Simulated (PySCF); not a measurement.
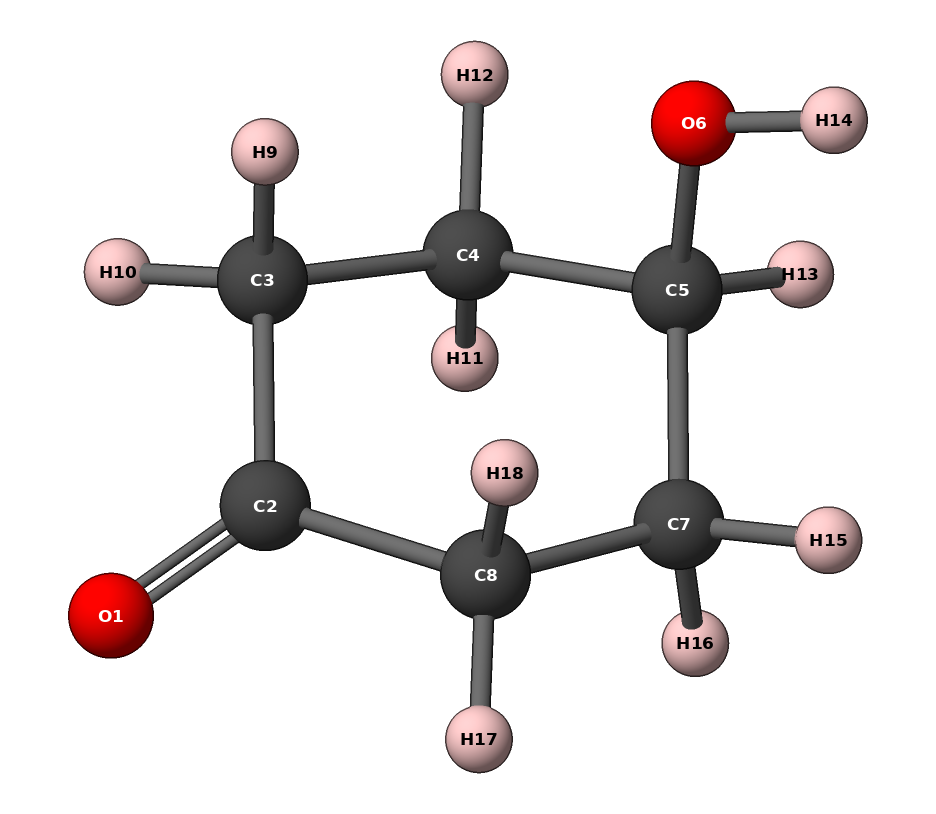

The questions are on isotropic NMR shieldings of the C atoms. Geometry: a frame of a GFN2-xTB molecular-dynamics simulation, not a minimum. Method: GIAO PBE0/pcSseg-1 NMR shielding, non-relativistic, gas phase (PySCF 2.14.0).

List the isotropic NMR shieldings of the C atoms.

```tsv
atom	σ (ppm)
C2	−17.5
C3	142.5
C4	141.0
C5	122.4
C7	146.7
C8	146.9
```

The PBE0/pcSseg-1 NMR shielding run behind this (18 atoms in its input) needed 29 s of wall time on one thread of Arm Neoverse V1, with a peak memory of 0.87 GiB. The host was shared with other jobs.
